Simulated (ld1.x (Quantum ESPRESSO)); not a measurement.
# A TM potential for tellurium, from input to tests

Task: generate the file, and judge it by its errors in other configurations, its logarithmic derivatives, its ghosts and its cutoff.

Method: ld1.x (Quantum ESPRESSO) 7.5, LDA (PW92), scalar-relativistic.

### Step 1. Starting point

The settings as typed:

- element: tellurium (Te, Z = 52)
- type: norm-conserving Troullier–Martins (Kleinman–Bylander form)
- frozen core: [Ar] 3d10
- valence charge: 24
- reference configuration: 4s2 4p6 4d10 5s2 5p3.75 (charge +0.25)
- partial waves: 4s (bound): rc 0.90 bohr; 4p (bound): rc 1.45 bohr; 4d (bound): rc 1.25 bohr
- occupied shells without a wave: 5p, 5s
- local potential: the d channel
- core correction: Bessel-smoothed model core inside 0.60 bohr

An earlier all-electron run gives the scale for the radii.

All-electron outer shells of the reference configuration (LDA (PW92), scalar-relativistic, ld1.x):

```tsv
shell	level (eV)	outermost node (bohr)	outermost maximum (bohr)
3p	-805.60	0.13	0.29
3d	-562.43	–	0.24
4s	-166.12	0.38	0.70
4p	-116.32	0.38	0.74
4d	-43.82	0.36	0.81
5s	-17.34	0.91	1.77
5p	-7.95	1.00	2.14
```

### Step 2. Generating the potential

File Te.in:

```
 &input
   title='Te', zed=52., rel=1, dft='PW', iswitch=3,
   config='[Kr] 4d10 5s2 5p3.75',
   nld=3, rlderiv=1.60, eminld=-14.0, emaxld=5.0, deld=0.04
 /
 &inputp
   pseudotype=2, tm=.true., lloc=2,
   nlcc=.true., new_core_ps=.true., rcore=0.60,
   file_pseudopw='Te.UPF', file_wfcaegen='ae.wfc', file_wfcncgen='nc.wfc', file_beta='beta', file_chi='chi'
 /
3
4S  1  0   2.00   0.00  0.90  0.90  0.0
4P  2  1   6.00   0.00  1.45  1.45  0.0
4D  3  2  10.00   0.00  1.25  1.25  0.0
 &test
   configts(1)='4s2 4p6 4d10 5s2 5p3.75'
 /
```

Run with:

```console
$ ld1.x < Te.in > Te.out
```

The output, Te.out (without the banner and most projector matrices):

```text
     Program LD1 v.7.5
     --------------------------- All-electron run ----------------------------

     Te
     scalar relativistic calculation

     atomic number is 52.00
     dft =PW   lsd =0 sic =0 latt =0  beta=0.20 tr2=1.0E-14
     Exchange-correlation= PW
                           (   1   4   0   0   0   0   0)
     mesh =1245 r(mesh) =  99.36066 a.u. xmin = -7.00 dx = 0.01250
     1 Ry =  13.60569312 eV, c = 137.03599908

     n l     nl                  e(Ry)          e(Ha)          e(eV)
     1 0     1S 1( 2.00)     -2322.2325     -1161.1162    -31595.5827
     2 0     2S 1( 2.00)      -356.3178      -178.1589     -4847.9501
     2 1     2P 1( 6.00)      -320.0636      -160.0318     -4354.6875
     3 0     3S 1( 2.00)       -70.9962       -35.4981      -965.9521
     3 1     3P 1( 6.00)       -59.2104       -29.6052      -805.5979
     4 0     4S 1( 2.00)       -12.2098        -6.1049      -166.1230
     4 1     4P 1( 6.00)        -8.5496        -4.2748      -116.3237
     3 2     3D 1(10.00)       -41.3378       -20.6689      -562.4298
     4 2     4D 1(10.00)        -3.2209        -1.6104       -43.8220
     5 0     5S 1( 2.00)        -1.2747        -0.6373       -17.3427
     5 1     5P 1( 3.75)        -0.5846        -0.2923        -7.9535

     final scf error:  2.9E-15 reached in  36 iterations

     Etot =  -13577.567580 Ry,   -6788.783790 Ha, -184732.217853 eV

     Ekin =   14222.525510 Ry,    7111.262755 Ha,  193507.317524 eV
     Encl =  -32848.115963 Ry,  -16424.057982 Ha, -446921.385462 eV
     Eh   =    5387.575145 Ry,    2693.787572 Ha,   73301.694096 eV
     Exc  =    -339.552272 Ry,    -169.776136 Ha,   -4619.844012 eV

     normalization and overlap integrals

     s(1S/1S) =  1.000000  <r> =   0.0278  <r2> =    0.0010  r(max) =   0.0181
     s(2S/2S) =  1.000000  <r> =   0.1200  <r2> =    0.0170  r(max) =   0.1014
     s(2P/2P) =  1.000000  <r> =   0.1048  <r2> =    0.0134  r(max) =   0.0810
     s(3S/3S) =  1.000000  <r> =   0.3226  <r2> =    0.1190  r(max) =   0.2934
     s(3P/3P) =  1.000000  <r> =   0.3206  <r2> =    0.1192  r(max) =   0.2861
     s(4S/4S) =  1.000000  <r> =   0.7646  <r2> =    0.6613  r(max) =   0.7038
     s(4P/4P) =  1.000000  <r> =   0.8213  <r2> =    0.7699  r(max) =   0.7399
     s(3D/3D) =  1.000000  <r> =   0.2970  <r2> =    0.1045  r(max) =   0.2372
     s(4D/4D) =  1.000000  <r> =   0.9729  <r2> =    1.1138  r(max) =   0.8076
     s(5S/5S) =  1.000000  <r> =   2.0636  <r2> =    4.8346  r(max) =   1.7749
     s(5P/5P) =  1.000000  <r> =   2.6084  <r2> =    7.8536  r(max) =   2.1410

     ------------------------ End of All-electron run ------------------------

     --------------------- Generating NC pseudopotential ---------------------

      Generating local pot.: lloc=2, matching radius rcloc =   1.2500

      Computing core charge for nlcc:

       r > 0.61 : true rho core
      Core charge pseudized with two Bessel functions
      Integrated core pseudo-charge :  16.45

      Wfc   4S  rcut= 0.904  Using Troullier-Martins method

      Wfc   4P  rcut= 1.453  Using Troullier-Martins method

     ------------------- End of pseudopotential generation -------------------

     [... the all-electron block is printed once more ...]


     Computing logarithmic derivative in   1.59604

       Warning: n=2, l=1 expected 0 nodes, found 1
       Setting wfc to zero for this iteration
       (This warning will only be printed once per wavefunction)

     Computing logarithmic derivative in   1.59604
     Computing the partial wave expansion
     R is outside the sphere for l=    0 j= 0.00
     R is outside the sphere for l=    1 j= 0.00
       no projector for channel:   2

     ---------------------- Testing the pseudopotential ----------------------

     Te
     scalar relativistic calculation

     atomic number is 52.00   valence charge is 24.00
     dft =PW   lsd =0 sic =0 latt =0  beta=0.20 tr2=1.0E-14
     mesh =1245 r(mesh) =  99.36066 xmin = -7.00 dx = 0.01250

     n l     nl             e AE (Ry)        e PS (Ry)    De AE-PS (Ry)
     1 0     4S   1( 2.00)      -12.20982      -12.21002        0.00020
     2 1     4P   1( 6.00)       -8.54964       -8.54963       -0.00000
     3 2     4D   1(10.00)       -3.22086       -3.22089        0.00003
     2 0     5S   1( 2.00)       -1.27467       -1.30015        0.02548  !
     3 1     5P   1( 3.75)       -0.58457       -0.60911        0.02454  !

     eps = 5.3E-15  iter = 17

     Etot =  -13577.567580 Ry,   -6788.783790 Ha, -184732.217853 eV
     Etotps =  -588.871719 Ry,    -294.435860 Ha,   -8012.007904 eV

     Ekin =     195.989526 Ry,      97.994763 Ha,    2666.573344 eV
     Encl =   -1155.821366 Ry,    -577.910683 Ha,  -15725.750809 eV
     Ehrt =     437.726463 Ry,     218.863232 Ha,    5955.571934 eV
     Ecxc =     -97.153274 Ry,     -48.576637 Ha,   -1321.837635 eV
     (Ecc =     -48.254845 Ry,     -24.127422 Ha,    -656.540608 eV)
     Epseu=      30.386931 Ry,      15.193466 Ha,     413.435262 eV

     ---------------------- End of pseudopotential test ----------------------
```

Wall time 2.8 s (1 thread, shared host). (Generation and the later configuration tests together.)

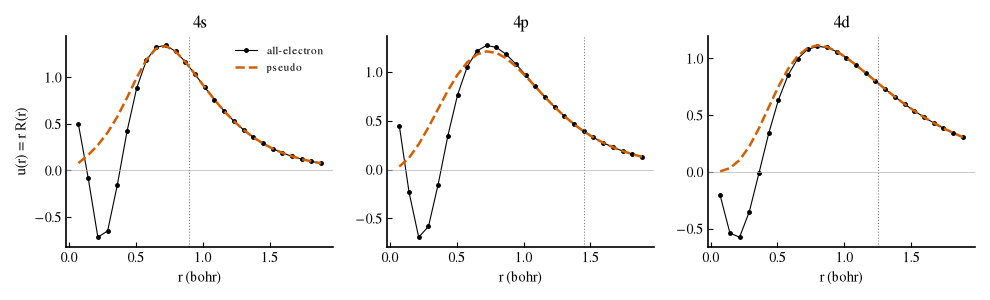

All-electron and pseudo partial waves (4s, 4p, 4d), with the matching radii dotted. The curves join 26 sampled radii, too few to resolve the innermost nodes.

### Step 3. Testing the new file in other configurations

File Te.test.in:

```
 &input
   title='Te', zed=52., rel=1, dft='PW', iswitch=2,
   config='[Kr] 4d10 5s2 5p3.75'
 /
 &test
   file_pseudo='Te.UPF', nconf=10,
   configts(1)='4s2 4p6 4d10 5s2 5p3.75',
   configts(2)='4s2 4p6 4d10 5s2 5p4',
   configts(3)='4s2 4p6 4d10 5s2 5p3',
   configts(4)='4s2 4p6 4d10 5s2 5p2',
   configts(5)='4s2 4p6 4d10 5s1 5p4',
   configts(6)='4s2 4p6 4d10 5s2 5p3.5',
   configts(7)='4s2 4p6 4d10 5s2 5p0',
   configts(8)='4s2 4p6 4d10 5s2 5p4.3',
   configts(9)='4s2 4p6 4d10 5s2 5p3.75', lsdts(9)=1,
   configts(10)='4s2 4p6 4d10 5s2 5p4', lsdts(10)=1
 /
```

Run with:

```console
$ ld1.x < Te.test.in > Te.test.out
```

Te.test.out, the pseudopotential blocks, each with the warnings that came before it:

```text
     Warning: n=2, l=1 expected 0 nodes, found 1
     ---------------------- Testing the pseudopotential ----------------------

     Te
     scalar relativistic calculation

     atomic number is 52.00   valence charge is 24.00
     dft =PW   lsd =0 sic =0 latt =0  beta=0.20 tr2=1.0E-14
     mesh =1245 r(mesh) =  99.36066 xmin = -7.00 dx = 0.01250

     n l     nl             e AE (Ry)        e PS (Ry)    De AE-PS (Ry)
     1 0     4S   1( 2.00)      -12.20982      -12.21002        0.00020
     2 1     4P   1( 6.00)       -8.54964       -8.54963       -0.00000
     3 2     4D   1(10.00)       -3.22086       -3.22089        0.00003
     2 0     5S   1( 2.00)       -1.27467       -1.30015        0.02548  !
     3 1     5P   1( 3.75)       -0.58457       -0.60911        0.02454  !

     eps = 5.3E-15  iter = 17

     Etot =  -13577.567580 Ry,   -6788.783790 Ha, -184732.217853 eV
     Etotps =  -588.871720 Ry,    -294.435860 Ha,   -8012.007906 eV

     Ekin =     195.989526 Ry,      97.994763 Ha,    2666.573343 eV
     Encl =   -1155.821366 Ry,    -577.910683 Ha,  -15725.750810 eV
     Ehrt =     437.726464 Ry,     218.863232 Ha,    5955.571935 eV
     Ecxc =     -97.153274 Ry,     -48.576637 Ha,   -1321.837635 eV
     (Ecc =     -48.254845 Ry,     -24.127422 Ha,    -656.540608 eV)
     Epseu=      30.386931 Ry,      15.193466 Ha,     413.435261 eV

     ---------------------- End of pseudopotential test ----------------------

     ---------------------- Testing the pseudopotential ----------------------

     Te
     [...]
     n l     nl             e AE (Ry)        e PS (Ry)    De AE-PS (Ry)
     1 0     4S   1( 2.00)      -12.05343      -12.04708       -0.00635  !
     2 1     4P   1( 6.00)       -8.39332       -8.38680       -0.00652  !
     3 2     4D   1(10.00)       -3.06494       -3.05866       -0.00628  !
     2 0     5S   1( 2.00)       -1.12876       -1.14804        0.01927  !
     3 1     5P   1( 4.00)       -0.44916       -0.46684        0.01768  !

     eps = 9.7E-15  iter = 18

     Etot =  -13577.696645 Ry,   -6788.848323 Ha, -184733.973871 eV
     Etotps =  -589.006093 Ry,    -294.503046 Ha,   -8013.836145 eV
     dEtot_ae =      -0.129065 Ry
     dEtot_ps =      -0.134373 Ry,   Delta E=       0.005308 Ry

     [...]
     ---------------------- End of pseudopotential test ----------------------

     ---------------------- Testing the pseudopotential ----------------------

     Te
     [...]
     n l     nl             e AE (Ry)        e PS (Ry)    De AE-PS (Ry)
     1 0     4S   1( 2.00)      -12.72131      -12.74106        0.01975  !
     2 1     4P   1( 6.00)       -9.06076       -9.08019        0.01943  !
     3 2     4D   1(10.00)       -3.73006       -3.74873        0.01868  !
     2 0     5S   1( 2.00)       -1.74434       -1.78902        0.04468  !
     3 1     5P   1( 3.00)       -1.02096       -1.06722        0.04626  !

     eps = 5.7E-15  iter = 17

     Etot =  -13576.968285 Ry,   -6788.484143 Ha, -184724.064028 eV
     Etotps =  -588.245822 Ry,    -294.122911 Ha,   -8003.492138 eV
     dEtot_ae =       0.599295 Ry
     dEtot_ps =       0.625897 Ry,   Delta E=      -0.026602 Ry

     [...]
     ---------------------- End of pseudopotential test ----------------------

     ---------------------- Testing the pseudopotential ----------------------

     Te
     [...]
     n l     nl             e AE (Ry)        e PS (Ry)    De AE-PS (Ry)
     1 0     4S   1( 2.00)      -13.48657      -13.53231        0.04574  !
     2 1     4P   1( 6.00)       -9.82506       -9.87033        0.04526  !
     3 2     4D   1(10.00)       -4.48991       -4.53294        0.04303  !
     2 0     5S   1( 2.00)       -2.43060       -2.50285        0.07226  !
     3 1     5P   1( 2.00)       -1.66013       -1.73850        0.07837  !

     eps = 4.6E-15  iter = 17

     Etot =  -13575.632948 Ry,   -6787.816474 Ha, -184705.895845 eV
     Etotps =  -586.848171 Ry,    -293.424085 Ha,   -7984.476119 eV
     dEtot_ae =       1.934632 Ry
     dEtot_ps =       2.023549 Ry,   Delta E=      -0.088917 Ry

     [...]
     ---------------------- End of pseudopotential test ----------------------

     ---------------------- Testing the pseudopotential ----------------------

     Te
     [...]
     n l     nl             e AE (Ry)        e PS (Ry)    De AE-PS (Ry)
     1 0     4S   1( 2.00)      -12.82559      -12.83646        0.01087  !
     2 1     4P   1( 6.00)       -9.16419       -9.17498        0.01079  !
     3 2     4D   1(10.00)       -3.82948       -3.84014        0.01066  !
     2 0     5S   1( 1.00)       -1.80225       -1.84300        0.04076  !
     3 1     5P   1( 4.00)       -1.06548       -1.10811        0.04263  !

     eps = 5.0E-15  iter = 15

     Etot =  -13576.238194 Ry,   -6788.119097 Ha, -184714.130630 eV
     Etotps =  -587.517414 Ry,    -293.758707 Ha,   -7993.581640 eV
     dEtot_ae =       1.329386 Ry
     dEtot_ps =       1.354306 Ry,   Delta E=      -0.024919 Ry

     [...]
     ---------------------- End of pseudopotential test ----------------------

     ---------------------- Testing the pseudopotential ----------------------

     Te
     [...]
     n l     nl             e AE (Ry)        e PS (Ry)    De AE-PS (Ry)
     1 0     4S   1( 2.00)      -12.37362      -12.38036        0.00674  !
     2 1     4P   1( 6.00)       -8.71334       -8.71984        0.00650  !
     3 2     4D   1(10.00)       -3.38405       -3.39035        0.00630  !
     2 0     5S   1( 2.00)       -1.42623       -1.45801        0.03178  !
     3 1     5P   1( 3.50)       -0.72531       -0.75690        0.03159  !

     eps = 2.5E-15  iter = 17

     Etot =  -13577.403996 Ry,   -6788.701998 Ha, -184729.992182 eV
     Etotps =  -588.701076 Ry,    -294.350538 Ha,   -8009.686182 eV
     dEtot_ae =       0.163584 Ry
     dEtot_ps =       0.170644 Ry,   Delta E=      -0.007060 Ry

     [...]
     ---------------------- End of pseudopotential test ----------------------

     ---------------------- Testing the pseudopotential ----------------------

     Te
     [...]
     n l     nl             e AE (Ry)        e PS (Ry)    De AE-PS (Ry)
     1 0     4S   1( 2.00)      -15.24530      -15.34650        0.10121  !
     2 1     4P   1( 6.00)      -11.57994      -11.68035        0.10041  !
     3 2     4D   1(10.00)       -6.22852       -6.32237        0.09385  !
     2 0     5S   1( 2.00)       -3.95217       -4.09539        0.14322  !
     3 1     5P   1( 0.00)       -3.08034       -3.24471        0.16437  !

     eps = 7.5E-16  iter = 10

     Etot =  -13570.919545 Ry,   -6785.459772 Ha, -184641.766720 eV
     Etotps =  -581.897804 Ry,    -290.948902 Ha,   -7917.122945 eV
     dEtot_ae =       6.648036 Ry
     dEtot_ps =       6.973916 Ry,   Delta E=      -0.325880 Ry

     [...]
     ---------------------- End of pseudopotential test ----------------------

     ---------------------- Testing the pseudopotential ----------------------

     Te
     [...]
     n l     nl             e AE (Ry)        e PS (Ry)    De AE-PS (Ry)
     1 0     4S   1( 2.00)      -11.87660      -11.86243       -0.01417  !
     2 1     4P   1( 6.00)       -8.21653       -8.20223       -0.01430  !
     3 2     4D   1(10.00)       -2.88848       -2.87462       -0.01386  !
     2 0     5S   1( 2.00)       -0.96215       -0.97413        0.01198  !
     3 1     5P   1( 4.30)       -0.29455       -0.30429        0.00973  !

     eps = 9.5E-15  iter = 17

     Etot =  -13577.807945 Ry,   -6788.903973 Ha, -184735.488183 eV
     Etotps =  -589.121526 Ry,    -294.560763 Ha,   -8015.406698 eV
     dEtot_ae =      -0.240365 Ry
     dEtot_ps =      -0.249807 Ry,   Delta E=       0.009442 Ry

     [...]
     ---------------------- End of pseudopotential test ----------------------

     ---------------------- Testing the pseudopotential ----------------------

     Te
     [...]
     n l     nl             e AE (Ry)        e PS (Ry)    De AE-PS (Ry)
     1 0     4S   1( 1.00)      -12.20686      -12.21018        0.00332
     2 1     4P   1( 3.00)       -8.54733       -8.55037        0.00304
     3 2     4D   1( 5.00)       -3.22254       -3.22443        0.00189
     2 0     5S   1( 1.00)       -1.31065       -1.32705        0.01640  !
     3 1     5P   1( 3.00)       -0.62077       -0.63549        0.01472  !
     1 0     4S   2( 1.00)      -12.19737      -12.19955        0.00218
     2 1     4P   2( 3.00)       -8.53662       -8.53861        0.00199
     3 2     4D   2( 5.00)       -3.20384       -3.20712        0.00328
     2 0     5S   2( 1.00)       -1.22025       -1.26290        0.04265  !
     3 1     5P   2( 0.75)       -0.53093       -0.57363        0.04269  !

     eps = 6.7E-15  iter = 16

     Etot =  -13577.617634 Ry,   -6788.808817 Ha, -184732.898865 eV
     Etotps =  -588.906449 Ry,    -294.453224 Ha,   -8012.480422 eV
     dEtot_ae =      -0.050053 Ry
     dEtot_ps =      -0.034729 Ry,   Delta E=      -0.015324 Ry

     [...]
     ---------------------- End of pseudopotential test ----------------------

     ---------------------- Testing the pseudopotential ----------------------

     Te
     [...]
     n l     nl             e AE (Ry)        e PS (Ry)    De AE-PS (Ry)
     1 0     4S   1( 1.00)      -12.05130      -12.04744       -0.00386
     2 1     4P   1( 3.00)       -8.39174       -8.38765       -0.00409
     3 2     4D   1( 5.00)       -3.06677       -3.06192       -0.00486
     2 0     5S   1( 1.00)       -1.16028       -1.17156        0.01128  !
     3 1     5P   1( 3.00)       -0.48059       -0.48979        0.00920  !
     1 0     4S   2( 1.00)      -12.04316      -12.03833       -0.00483
     2 1     4P   2( 3.00)       -8.38256       -8.37758       -0.00498
     3 2     4D   2( 5.00)       -3.05075       -3.04707       -0.00368
     2 0     5S   2( 1.00)       -1.08291       -1.11621        0.03330  !
     3 1     5P   2( 1.00)       -0.40448       -0.43666        0.03218  !

     eps = 8.5E-15  iter = 17

     Etot =  -13577.734432 Ry,   -6788.867216 Ha, -184734.487990 eV
     Etotps =  -589.032620 Ry,    -294.516310 Ha,   -8014.197063 eV
     dEtot_ae =      -0.166852 Ry
     dEtot_ps =      -0.160900 Ry,   Delta E=      -0.005952 Ry

     [...]
     ---------------------- End of pseudopotential test ----------------------
```

Energies count from the reference configuration 4s2 4p6 4d10 5s2 5p3.75; the error is all-electron less pseudo. Spin-polarised rows fill open shells by Hund's rule and count from the unpolarised reference.

```csv
valence configuration,charge,ΔE all-electron (eV),error AE − PS (meV)
4s2 4p6 4d10 5s2 5p4,0,-1.756,+72
4s2 4p6 4d10 5s2 5p3,+1,8.154,-362
4s2 4p6 4d10 5s2 5p2,+2,26.322,-1210
4s2 4p6 4d10 5s1 5p4,+1,18.087,-339
4s2 4p6 4d10 5s2 5p3.5,+0.5,2.226,-96
4s2 4p6 4d10 5s2 5p0,+4,90.451,-4434
4s2 4p6 4d10 5s2 5p4.3,-0.3,-3.270,+128
4s2 4p6 4d10 5s2 5p3.75 (spin-polarised),+0.25,-0.681,-208
4s2 4p6 4d10 5s2 5p4 (spin-polarised),0,-2.270,-81
```

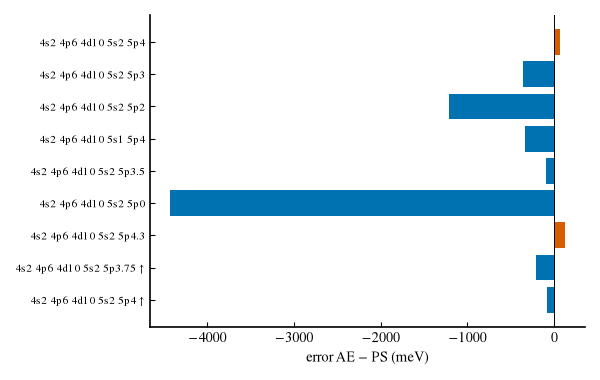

Error of the potential in each test configuration; ↑ marks spin-polarised tests.

### Step 4. Logarithmic derivatives

Taken from the files of the generation run. The phase is arctan(r·u′/u) with u = r·R, unwrapped, with energies in Ry. A pole is an energy at which the radial function vanishes at the test radius. The pseudo phase is shifted by a multiple of π to meet the all-electron one at the reference energy. Levels narrower than the energy grid can be missing from the poles. The last column is the largest difference on the grid between −1 and +1 Ry.

| channel | radius (bohr) | reference (Ry) | poles AE | poles PS | window around the reference with phases within 0.05 rad (Ry) | largest difference near zero (rad) |
| --- | --- | --- | --- | --- | --- | --- |
| s | 1.60 | -12.21 | -11.98 | -11.98 | below -1.3 | 0.109 |
| p | 1.60 | -8.55 | -8.14 | -8.14 | below -0.3 | 0.158 |
| d | 1.60 | -3.22 | -2.25 | -2.24 | the whole range | 0.001 |

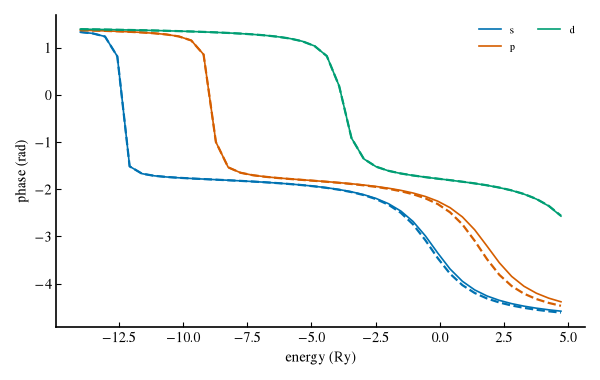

Phases by channel: all-electron solid, pseudo dashed.

### Step 5. Plane-wave convergence, by spherical Bessel functions

This step uses the generator's waves and projectors in a separate script. Basis: spherical Bessel functions vanishing at 20 bohr, q² up to the cutoff; potential fixed at the reference.

All-electron valence levels (Ry): 4s -12.2098, 5s -1.2747, 4p -8.5496, 5p -0.5846, 4d -3.2209. The lowest levels of each channel (Ry) by cutoff; the last column sums, over occupied levels, occupation times the distance from the level at 400 Ry. A positive value at high cutoff is not a bound level.

```tsv
cutoff (Ry)	s #1	s #2	p #1	p #2	d #1	f #1	Σ f·Δε (mRy)
8	-10.2092	-0.8678	-3.9159	-0.1853	-0.2670	0.0756	63795.3
25	-11.0390	-1.1881	-8.0472	-0.5091	-1.6606	0.0756	21557.3
50	-11.8962	-1.2547	-8.5452	-0.6029	-2.9507	0.0756	3469.5
100	-12.1455	-1.2864	-8.5495	-0.6091	-3.2189	0.0756	176.3
180	-12.2051	-1.2990	-8.5496	-0.6091	-3.2208	0.0756	12.3
200	-12.2069	-1.2994	-8.5496	-0.6091	-3.2208	0.0756	7.4
400	-12.2098	-1.3001	-8.5496	-0.6091	-3.2208	0.0756	0.0
```

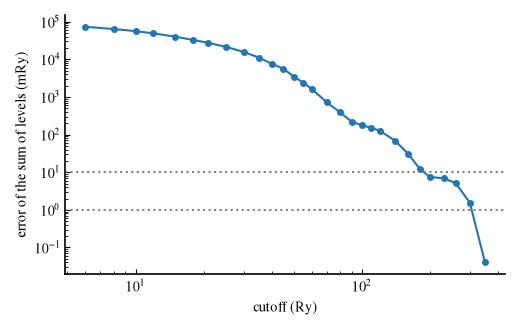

Occupation-weighted error of the valence levels against the cutoff; the dotted lines mark 10 and 1 mRy.

The sum stays within 10 mRy from 200 Ry and within 1 mRy only somewhere over 300 Ry. The sum leaves out empty levels, which can need more. Ghost test: no level below the all-electron spectrum of its channel (s, p, d, f tested).

### Step 6. Summary of results

```
                                                quantity                                value
               cutoffs for 10 and 1 mRy, occupied levels               200 Ry and over 300 Ry
                                            bound ghosts                           none found
                       largest miss of a reference level                         347 meV (5s)
         largest test error (AE − PS), unpolarised tests  -4434 meV, for 4s2 4p6 4d10 5s2 5p0
largest phase difference near zero energy, channels read                            0.158 rad
```

Already in the reference configuration the 5s level is off by 347 meV; it has no partial wave or projector of its own. By total energies transferability is poor: the largest error is 4434 meV on 90.5 eV, for 4s2 4p6 4d10 5s2 5p0. That test lies far up in energy; among those under 40 eV, nearer to bonding, the largest error is 1210 meV. By its cutoff, 200 Ry for the looser tolerance, it is very hard. The tighter tolerance needs over 300 Ry, and converged work needs a cutoff nearer that. The slowest occupied level is 4s: taken alone it needs 300 Ry to come within 1 mRy, against 200 Ry for 5s. The Bessel-basis test finds no level below the valence levels. Of the channels read, p scatters worst near zero energy, by up to 0.16 rad. These are tests on the free atom; a crystal test is still owed.
